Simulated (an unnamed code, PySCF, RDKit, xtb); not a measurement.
**CH5NO2: from the formula to a structure**

Task: start from the formula CH5NO2, draw up candidate structures, narrow them down in stages, and characterise the one that lies lowest at 400 K.

The funnel: GFN2-xTB relaxations, single points with a density functional, relaxations at B3LYP/6-31G*, harmonic vibrations, and a last energy at a higher level. All values are calculated.

4 further runs of the same task are left out: 4 set aside as unsound or not needed.

### 1 Possible bonding patterns

All bonding patterns within simple valence rules are listed by program: one Lewis structure each, at most two rings and one unusual centre or charged pair. O–O, O–halogen and N–halogen bonds and N–N–N chains are not drawn. That gives 11 candidates.

```
label           SMILES     spin
 c072     CO[NH2+][O-]  singlet
 c167             CONO  singlet
 c175     [O-][NH2+]CO  singlet
 c383   C[N@H+]([O-])O  singlet
 c455           CN(O)O  singlet
 c488    O[CH-][NH2+]O  singlet
 c654           NC(O)O  singlet
 c655  [CH2-][NH+](O)O  singlet
 c680   [NH3+][C-](O)O  singlet
 c867             NOCO  singlet
 c875             OCNO  singlet
```

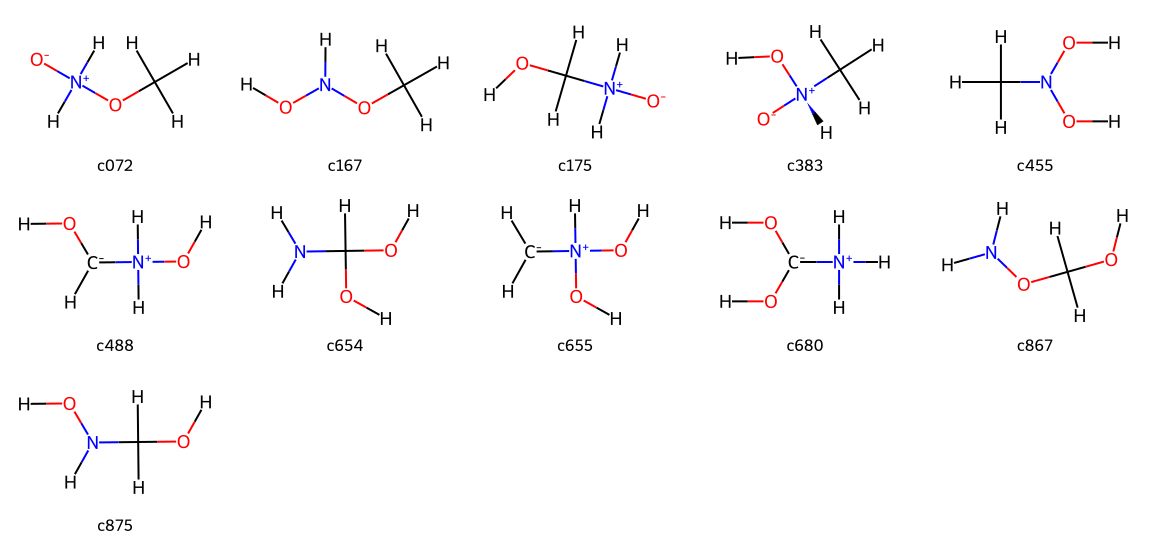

Structural formulas of the candidates.

Candidates are built by distance geometry, with a force field where one applies, in up to four conformers (letters a to d).

### 2 Cheap relaxation of all starts

All 19 starts are relaxed the same way. One of them, c167a (enumerated, embedded by distance geometry and MMFF94), in full:

Input file start.xyz:

```xyz
9
c167a
C     -0.087893     1.579716     0.422894
N      1.891093     0.531303    -0.329057
O      0.425098     0.344060     0.026262
O      2.048852    -0.015638    -1.643683
H     -1.115393     1.464919     0.662813
H      0.425394     1.998786     1.262846
H     -0.000624     2.284441    -0.400610
H      2.306857    -0.149611     0.278420
H      2.430050     0.751712    -2.157078
```

The run is started by

```console
$ xtb start.xyz --gfn 2 --opt
```

The log of the run, shortened:

```text
* xtb version 6.7.1
[...]
          :  # basis functions                  21          :
[...]
          :  # electrons                        26          :
[...]
          :  Hamiltonian                  GFN2-xTB          :
[...]
          :  net charge                          0          :
          :  unpaired electrons                  0          :
[...]
   *** convergence criteria satisfied after 9 iterations ***
[...]
   *** GEOMETRY OPTIMIZATION CONVERGED AFTER 20 ITERATIONS ***
[...]
   *** convergence criteria satisfied after 3 iterations ***
[...]
         ::                     SUMMARY                     ::
         :::::::::::::::::::::::::::::::::::::::::::::::::::::
         :: total energy             -15.636923865374 Eh    ::
         :: gradient norm              0.000405299730 Eh/a0 ::
         :: HOMO-LUMO gap              8.330194224778 eV    ::
         ::.................................................::
         :: SCC energy               -15.731716897598 Eh    ::
         :: -> isotropic ES            0.034896699350 Eh    ::
         :: -> anisotropic ES         -0.005746519103 Eh    ::
         :: -> anisotropic XC          0.007912798375 Eh    ::
         :: -> dispersion             -0.003102245684 Eh    ::
         :: repulsion energy           0.094793032225 Eh    ::
         :: add. restraining           0.000000000000 Eh    ::
         :: total charge               0.000000000000 e     ::
         :::::::::::::::::::::::::::::::::::::::::::::::::::::
[...]
        13        2.0000           -0.3949292             -10.7466 (HOMO)
        14                         -0.0888002              -2.4164 (LUMO)
[...]
     #   Z          covCN         q      C6AA      α(0)
     1   6 C        3.639     0.034    20.370     6.492
     2   7 N        2.695    -0.024    21.711     6.920
     3   8 O        1.760    -0.265    18.372     5.788
     4   8 O        1.715    -0.381    20.461     6.107
     5   1 H        0.925     0.067     2.122     2.278
     6   1 H        0.924     0.047     2.355     2.400
     7   1 H        0.924     0.039     2.458     2.452
     8   1 H        0.859     0.178     1.225     1.734
     9   1 H        0.805     0.304     0.709     1.322
[...]
     #   Z sym  total        # sym  WBO       # sym  WBO       # sym  WBO
 ---------------------------------------------------------------------------
     1   6 C    3.947 --     3 O    0.991     6 H    0.980     7 H    0.980
                             5 H    0.974
     2   7 N    2.966 --     4 O    1.002     3 O    0.985     8 H    0.948
     3   8 O    2.072 --     1 C    0.991     2 N    0.985
     4   8 O    1.969 --     2 N    1.002     9 H    0.898
     5   1 H    0.996 --     1 C    0.974
     6   1 H    0.998 --     1 C    0.980
     7   1 H    0.998 --     1 C    0.980
     8   1 H    0.968 --     2 N    0.948
     9   1 H    0.907 --     4 O    0.898
 ---------------------------------------------------------------------------
[...]
molecular dipole:
                 x           y           z       tot (Debye)
 q only:        0.045       0.778       0.151
   full:       -0.005       0.789       0.091       2.019
molecular quadrupole (traceless):
[...]
          | TOTAL ENERGY              -15.636923865374 Eh   |
          | GRADIENT NORM               0.000405299730 Eh/α |
          | HOMO-LUMO GAP               8.330194224778 eV   |
           -------------------------------------------------
[...]
```

### 3 The minima found

19 of the 19 relaxations converged; 1 ended on a minimum already found. 18 distinct structures remain:

```csv
label,start,SMILES after,spin,energy (kcal/mol),note
c654a,drawn,NC(O)O,singlet,0.0,
c488b,drawn,O.[H]/N=C\O,singlet,15.9,fell apart
c488a,drawn,O.[H]/N=C\O,singlet,17.8,fell apart
c875b,drawn,OCNO,singlet,36.6,
c875c,drawn,OCNO,singlet,36.6,
c867a,drawn,NOCO,singlet,37.6,
c867c,drawn,NOCO,singlet,38.2,
c867b,drawn,NOCO,singlet,40.6,
c455a,drawn,CN(O)O,singlet,53.8,
c680a,drawn,N.[H]/[O+]=[C-]/O,singlet,55.8,fell apart
c167a,drawn,CONO,singlet,60.4,
c167b,drawn,CONO,singlet,61.2,
c175a,drawn,[O-][NH2+]CO,singlet,64.3,
c175b,drawn,[O-][NH2+]CO,singlet,69.7,
c383a,drawn,C[N@H+]([O-])O,singlet,74.1,
c072a,drawn,[CH3][O].[NH2][O] ‡,singlet,83.3,fell apart
c072b,drawn,CO[NH2+][O-],singlet,92.3,
c655a,drawn,C=[NH+]O.[OH-],singlet,100.1,fell apart
```

‡ marks the bonded skeleton alone, with all bonds drawn single: no Lewis structure was assigned that passes a check against the bond lengths.

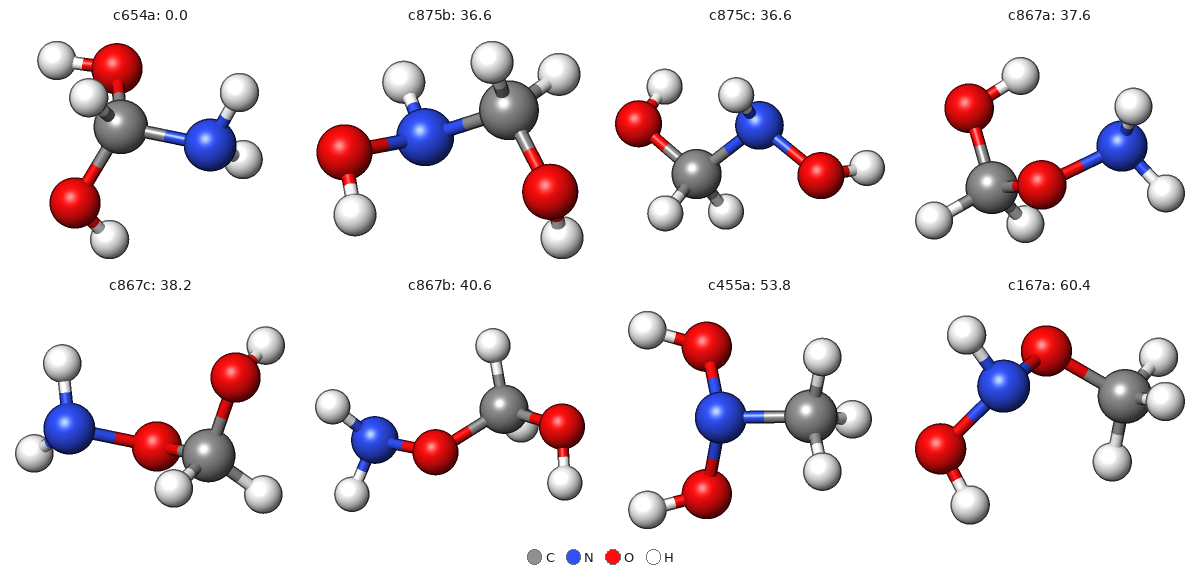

The 8 lowest minima that did not fall apart, with their GFN2-xTB energies in kcal/mol.

### 4 Second filter: single points

A choice of the minima (the low ones first, few conformers of a pattern, up to a cap) and the lowest that fell apart get a single point at r2SCAN-D4/def2-SVP on the tight-binding geometry, and one at HF/STO-3G for comparison. The lowest singlets are also tried as triplets at the same geometry (label ending in t). The first, c654a:

Input file input.yaml:

```yaml
crystal:
  periodic: [false, false, false]
  atoms:
    - {symbol: C, position_ang: [0.146421, 0.432845, -0.247613]}
    - {symbol: N, position_ang: [0.563137, 1.546851, 0.542286]}
    - {symbol: O, position_ang: [-0.909962, -0.238580, 0.409001]}
    - {symbol: O, position_ang: [-0.238298, 0.833169, -1.516079]}
    - {symbol: H, position_ang: [-0.252493, 2.070001, 0.847420]}
    - {symbol: H, position_ang: [1.062122, 1.240881, 1.367246]}
    - {symbol: H, position_ang: [0.998627, -0.247356, -0.397949]}
    - {symbol: H, position_ang: [-1.245693, -0.941432, -0.157601]}
    - {symbol: H, position_ang: [-0.799080, 1.616310, -1.444315]}
basis:
  gaussian: {orbitals: def2-SVP}
magnetization: {spin_polarized: false}
scf: {lower_state_search: off}
hamiltonian: {xc: {name: r2SCAN}, dispersion: d4}
```

The run is started by

```console
$ dft run input.yaml --threads 1 --pin off --max-ram 2610MiB --events-out events.jsonl --progress --plain --runs-dir runs
```

The log of the run, shortened:

```text
Warning: RAYON_NUM_THREADS=1 ignored (pool sized by the plan → 1); use --threads N
Functional definition: r2SCAN
  name "r2SCAN"
[...]
906 factors; their error is unknown
[...]
mean field -6693.78138723 eV, -245.9919287726 hartree, gradient 3.2e-6 eV, S^2 0.000000; 0 other end points of the search recorded, 0 dependent functions left out
reference -6693.78139520 eV, -245.9919290655 hartree; 17, 17 occupied and 64, 64 virtual orbitals, 906 factors
Total energy: -6693.80962245 eV, -245.9929663980 hartree
Checks for a lower state left out: stability, starts, cluster_reference, orbital_swaps, neighbouring_geometries, increment
```

Wall time 4.8 s (1 thread of AMD EPYC (Zen 3), shared host).

Relative energies in kcal/mol, each column from its lowest structure that stays in one piece:

| label | SMILES | spin | GFN2-xTB | HF/STO-3G | r2SCAN-D4/def2-SVP |
| --- | --- | --- | --- | --- | --- |
| c654a | NC(O)O | singlet | 0.0 | 0.0 | 0.0 |
| c488b | O.[H]/N=C\O | singlet | 15.9 | 41.8 | 11.0 |
| c867a | NOCO | singlet | 37.6 | 15.5 | 43.5 |
| c875b | OCNO | singlet | 36.6 | 22.6 | 44.5 |
| c867c | NOCO | singlet | 38.2 | 17.8 | 44.5 |
| c875c | OCNO | singlet | 36.6 | 22.1 | 45.7 |
| c654at | NC(O)O | triplet | – | – | 163.3 |
| c875bt | OCNO | triplet | – | – | 181.0 |
| c867at | NOCO | triplet | – | – | 191.2 |

### 5 Relaxing the best candidates

3 candidates are relaxed at B3LYP/6-31G* (chosen among the lowest in one piece). The first, c654a:

input.yaml, as its differences from that of step 4:

```diff
@@ -4,3 +4,3 @@
     - {symbol: C, position_ang: [0.146421, 0.432845, -0.247613]}
-    - {symbol: N, position_ang: [0.563137, 1.546851, 0.542286]}
+    - {symbol: "N", position_ang: [0.563137, 1.546851, 0.542286]}
     - {symbol: O, position_ang: [-0.909962, -0.238580, 0.409001]}
@@ -13,5 +13,9 @@
 basis:
-  gaussian: {orbitals: def2-SVP}
-magnetization: {spin_polarized: false}
-scf: {lower_state_search: off}
-hamiltonian: {xc: {name: r2SCAN}, dispersion: d4}
+  gaussian:
+    orbitals: 6-31G_st_-spherical.json
+hamiltonian:
+  xc: {name: B3LYP}
+scf:
+  lower_state_search: off
+relax:
+  f_tol: 0.003
```

The basis set 6-31G* is read from a file made from the Basis Set Exchange's data (not shown).

The run is started by

```console
$ dft run input.yaml --threads 1 --pin off --max-ram 2610MiB --events-out events.jsonl --progress --plain --runs-dir runs
```

The log of the run, shortened:

```text
Warning: RAYON_NUM_THREADS=1 ignored (pool sized by the plan → 1); use --threads N
[...]
Functional definition: B3LYP
  name "B3LYP"
[...]
771 factors; integrals over basis functions are off by at most 3.3e-4 eV
[...]
mean field -6701.80467824 eV, -246.2867792789 hartree, gradient 2.5e-6 eV, S^2 0.000000; 0 other end points of the search recorded, 0 dependent functions left out
[...]
reference -6701.80484511 eV, -246.2867854112 hartree; 17, 17 occupied and 49, 49 virtual orbitals, 771 factors
relax step   1: F+E_penalty+E_count = -6701.80467824 eV  Δ(F+E_penalty+E_count) = +0.000e0 eV  max|allowed force component| = 8.358e-1 eV/Å  Δτ_max = 0.0000 Å  (15 SCF iters, accepted)
[...]
relax step   7: F+E_penalty+E_count = -6701.83824875 eV  Δ(F+E_penalty+E_count) = -4.880e-4 eV  max|allowed force component| = 3.092e-2 eV/Å  Δτ_max = 0.0230 Å  (19 SCF iters, accepted)
[...]
Atom 0 at     0.048759     0.417426    -0.167025 Å, force    -0.000715     0.001651    -0.000327 eV/Å
Atom 1 at     0.240023     1.600364     0.637020 Å, force     0.000426    -0.000185     0.000449 eV/Å
Atom 2 at    -1.176157    -0.125048     0.267923 Å, force    -0.001069    -0.000178     0.001655 eV/Å
Atom 3 at     0.039595     0.761588    -1.524526 Å, force     0.000501     0.000492    -0.001217 eV/Å
Atom 4 at     0.025079     1.400024     1.610843 Å, force    -0.000194    -0.000127    -0.000149 eV/Å
Atom 5 at     1.206715     1.909771     0.575672 Å, force    -0.000408    -0.000221    -0.000278 eV/Å
Atom 6 at     0.849719    -0.337238    -0.088744 Å, force     0.000743    -0.001137     0.000182 eV/Å
Atom 7 at    -1.376136    -0.863067    -0.328928 Å, force     0.000641     0.000027    -0.000380 eV/Å
Atom 8 at    -0.532817     1.548869    -1.579839 Å, force     0.000075    -0.000322     0.000065 eV/Å
Dipole moment:     0.167919    -0.095150     0.124821 e Å
Checks for a lower state left out: stability, starts, cluster_reference, orbital_swaps, neighbouring_geometries, increment
```

Wall time 2.2 min (1 thread of AMD EPYC (Zen 3), shared host).

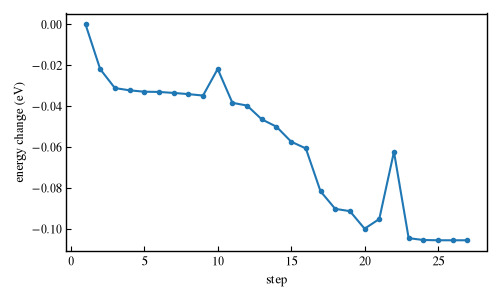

Energy along the run, all evaluated steps.

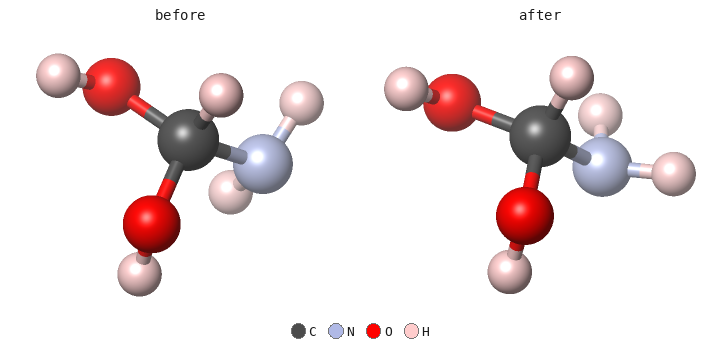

Before and after, at one scale.

After the run. Bond lengths: C1–N2 1.443 Å, C1–O3 1.409 Å, C1–O4 1.400 Å, N2–H5 1.017 Å, N2–H6 1.017 Å, C1–H7 1.103 Å, O3–H8 0.970 Å, O4–H9 0.975 Å. Some angles: N2–C1–O3 105.0°, N2–C1–O4 109.8°, O3–C1–O4 112.8°, C1–N2–H5 110.1°, C1–N2–H6 110.0°, N2–C1–H7 115.1°, O3–C1–H7 110.2°, O4–C1–H7 104.0°, C1–O3–H8 106.4°, C1–O4–H9 104.9°.

### 6 The relaxed candidates

| label | spin | r2SCAN-D4/def2-SVP (kcal/mol) | B3LYP/6-31G*, relaxed (kcal/mol) | time |
| --- | --- | --- | --- | --- |
| c654a | singlet | 0.0 | 0.0 | 2.2 min |
| c867a | singlet | 43.5 | 37.7 | 37 s |
| c875b | singlet | 44.5 | 40.7 | 58 s |

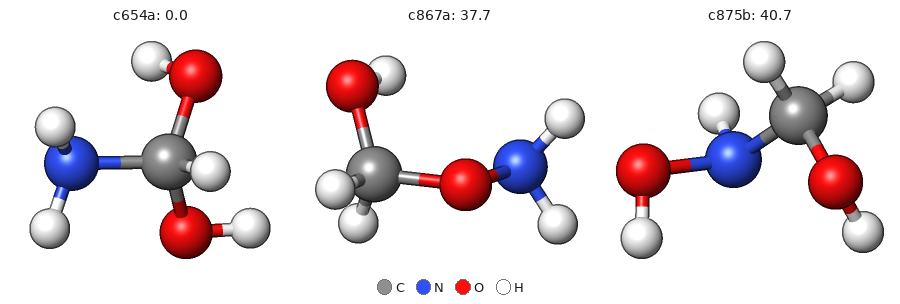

The relaxed structures, with energies at B3LYP/6-31G* in kcal/mol.

### 7 Are they minima? Harmonic frequencies

The lowest few in one piece go on as finalists. Harmonic vibrations at B3LYP/6-31G* test each finalist and give the zero-point energy and the thermal terms. The first, c654a:

Input file input.yaml:

```yaml
crystal:
  periodic: [false, false, false]
  atoms:
    - symbol: C
      position_ang: [0.048759, 0.417426, -0.167025]
    - symbol: N
      position_ang: [0.240023, 1.600364, 0.637020]
    - symbol: O
      position_ang: [-1.176157, -0.125048, 0.267923]
    - symbol: O
      position_ang: [0.039595, 0.761588, -1.524526]
    - symbol: H
      position_ang: [0.025079, 1.400024, 1.610843]
    - symbol: H
      position_ang: [1.206715, 1.909771, 0.575672]
    - symbol: H
      position_ang: [0.849719, -0.337238, -0.088744]
    - symbol: H
      position_ang: [-1.376136, -0.863067, -0.328928]
    - symbol: H
      position_ang: [-0.532817, 1.548869, -1.579839]
basis:
  gaussian: {orbitals: 6-31G_st_-spherical.json}
phonons: {}
scf: {lower_state_search: off}
hamiltonian: {xc: {name: B3LYP}}
```

The basis set 6-31G* is read from a file made from the Basis Set Exchange's data (not shown).

The run is started by

```console
$ dft run input.yaml --threads 1 --pin off --max-ram 2610MiB --events-out events.jsonl --progress --plain --runs-dir runs
```

The log of the run, shortened:

```text
Warning: RAYON_NUM_THREADS=1 ignored (pool sized by the plan → 1); use --threads N
[... 2 set-up lines as earlier in the session ...]
[...]
769 factors; integrals over basis functions are off by at most 3.6e-4 eV
[...]
mean field -6701.91031547 eV, -246.2906613755 hartree, gradient 6.4e-6 eV, S^2 0.000000; 0 other end points of the search recorded, 0 dependent functions left out
[...]
reference -6701.91048506 eV, -246.2906676077 hartree; 17, 17 occupied and 49, 49 virtual orbitals, 769 factors
[...]
769 factors; integrals over basis functions are off by at most 3.6e-4 eV
mean field -6701.91013777 eV, -246.2906548453 hartree, gradient 1.3e-6 eV, S^2 0.000000; 0 other end points of the search recorded, 0 dependent functions left out
[...]
reference -6701.91030732 eV, -246.2906610760 hartree; 17, 17 occupied and 49, 49 virtual orbitals, 769 factors
[...]
769 factors; integrals over basis functions are off by at most 3.6e-4 eV
[...]
Atom 2 at    -1.176157    -0.125048     0.267923 Å, force    -0.000995    -0.000068     0.001608 eV/Å
Atom 3 at     0.039595     0.761588    -1.524526 Å, force     0.000519     0.000459    -0.001221 eV/Å
Atom 4 at     0.025079     1.400024     1.610843 Å, force    -0.000209    -0.000191    -0.000184 eV/Å
Atom 5 at     1.206715     1.909771     0.575672 Å, force    -0.000411    -0.000238    -0.000280 eV/Å
Atom 6 at     0.849719    -0.337238    -0.088744 Å, force     0.000745    -0.001123     0.000174 eV/Å
Atom 7 at    -1.376136    -0.863067    -0.328928 Å, force     0.000585    -0.000038    -0.000345 eV/Å
Atom 8 at    -0.532817     1.548869    -1.579839 Å, force     0.000060    -0.000355     0.000096 eV/Å
Dipole moment:     0.167920    -0.095150     0.124823 e Å
Vibrations: 196.06 350.67 398.35 494.40 576.82 624.59 866.88 977.75 1030.21 1112.74 1237.00 1306.49 1348.48 1449.75 1488.59 1676.89 2987.45 3502.27 3594.25 3680.92 3754.08 cm⁻¹, zero-point energy 2.024331 eV
Checks for a lower state left out: stability, starts, cluster_reference, orbital_swaps, neighbouring_geometries, increment
```

Wall time 4 min (1 thread of AMD EPYC (Zen 3), shared host).

### 8 Thermal terms of the finalists

At 400 K and 1 atm, ideal gas, rigid rotor and harmonic oscillator:

| label | SMILES | spin | point group | lowest mode (cm⁻¹) | zero-point (kcal/mol) | G − E (kcal/mol) |
| --- | --- | --- | --- | --- | --- | --- |
| c654a | NC(O)O | singlet | C1 | 196 | 46.7 | 21.9 |
| c867a | NOCO | singlet | C1 | 162 | 46.8 | 21.8 |
| c875b | OCNO | singlet | C1 | 162 | 46.4 | 21.3 |

Chiral structures get −RT ln 2 for their mirror image.

### 9 Last filter: a higher level

Each finalist gets a single point at CCSD(T)/def2-TZVP.

c654a, CCSD(T)/def2-TZVP:

Input file input.yaml:

```yaml
crystal:
  periodic: [false, false, false]
  atoms:
    - {symbol: C, position_ang: [0.048759, 0.417426, -0.167025]}
    - {symbol: N, position_ang: [0.240023, 1.600364, 0.637020]}
    - {symbol: O, position_ang: [-1.176157, -0.125048, 0.267923]}
    - {symbol: O, position_ang: [0.039595, 0.761588, -1.524526]}
    - {symbol: H, position_ang: [0.025079, 1.400024, 1.610843]}
    - {symbol: H, position_ang: [1.206715, 1.909771, 0.575672]}
    - {symbol: H, position_ang: [0.849719, -0.337238, -0.088744]}
    - {symbol: H, position_ang: [-1.376136, -0.863067, -0.328928]}
    - {symbol: H, position_ang: [-0.532817, 1.548869, -1.579839]}
basis:
  gaussian:
    orbitals: def2-TZVP
correlation:
  method: ccsd_t
  frozen_orbitals: {"N": 1, C: 1, H: 0, O: 1}
```

The run is started by

```console
$ dft run input.yaml --threads 1 --pin off --max-ram 2610MiB --events-out events.jsonl --progress --plain --runs-dir runs
```

The log of the run, shortened:

```text
Warning: RAYON_NUM_THREADS=1 ignored (pool sized by the plan → 1); use --threads N
Functional definition: HF
  name "HF"
[...]
1072 factors; integrals over basis functions are off by at most 1.2e-3 eV
[...]
mean field -6668.32704905 eV, -245.0564990980 hartree, gradient 1.6e-6 eV, S^2 0.000000; 0 other end points of the search recorded, 0 dependent functions left out
4 core orbitals not correlated: weight in the atoms' cores, before any rotation towards them, 1.000 or more for the frozen orbitals, at most 0.000 for the correlated occupied ones
reference -6668.32704905 eV, -245.0564990980 hartree; 13, 13 occupied and 137, 137 virtual orbitals, 1072 factors
second order -23.24118038 eV of doubles, -0.00000000 eV of singles
cycle   1  -23.19439935 eV  change    4.7e-2 eV  update   9.0e-2
[...]
cycle   9  -23.79055432 eV  change   -1.9e-6 eV  update   1.3e-5
perturbative correction -0.86652532 eV, -0.0318442182 hartree
Total energy: -6692.98412868 eV, -245.9626300615 hartree
```

Wall time 2.5 min (1 thread of AMD EPYC (Zen 3), shared host); peak memory 1.2 GiB.

### 10 c867a at CCSD(T)/def2-TZVP

Input file input.yaml:

```yaml
basis:
  gaussian:
    orbitals: def2-TZVP
crystal:
  periodic: [false, false, false]
  atoms:
    - {symbol: C, position_ang: [0.178261, -0.438292, -1.641560]}
    - {symbol: N, position_ang: [0.448315, -0.215558, 0.634810]}
    - {symbol: O, position_ang: [-0.334376, 0.224472, -0.498176]}
    - {symbol: O, position_ang: [1.497046, -0.094664, -1.939614]}
    - {symbol: H, position_ang: [0.758996, 0.661323, 1.055608]}
    - {symbol: H, position_ang: [-0.251786, -0.595809, 1.274815]}
    - {symbol: H, position_ang: [-0.448924, -0.090967, -2.466016]}
    - {symbol: H, position_ang: [0.069037, -1.525819, -1.505579]}
    - {symbol: H, position_ang: [2.030786, -0.446358, -1.206896]}
correlation:
  method: ccsd_t
  frozen_orbitals: {"N": 1, C: 1, H: 0, O: 1}
```

The run is started by

```console
$ dft run input.yaml --threads 1 --pin off --max-ram 2610MiB --events-out events.jsonl --progress --plain --runs-dir runs
```

The log of the run, shortened:

```text
Warning: RAYON_NUM_THREADS=1 ignored (pool sized by the plan → 1); use --threads N
[... 2 set-up lines as earlier in the session ...]
[...]
1068 factors; integrals over basis functions are off by at most 1.2e-3 eV
[...]
mean field -6666.28742303 eV, -244.9815442245 hartree, gradient 1.8e-6 eV, S^2 0.000000; 0 other end points of the search recorded, 0 dependent functions left out
4 core orbitals not correlated: weight in the atoms' cores, before any rotation towards them, 1.000 or more for the frozen orbitals, at most 0.000 for the correlated occupied ones
reference -6666.28742303 eV, -244.9815442245 hartree; 13, 13 occupied and 137, 137 virtual orbitals, 1068 factors
second order -23.24587602 eV of doubles, -0.00000000 eV of singles
cycle   1  -23.22123416 eV  change    2.5e-2 eV  update   9.5e-2
[...]
cycle   9  -23.88441470 eV  change   -3.6e-6 eV  update   2.3e-5
perturbative correction -0.89752296 eV, -0.0329833604 hartree
Total energy: -6691.06936069 eV, -245.8922636358 hartree
```

It took 2.1 min on 1 thread of AMD EPYC (Zen 3), shared host; peak memory 1.2 GiB.

[end of part 1 of 2]
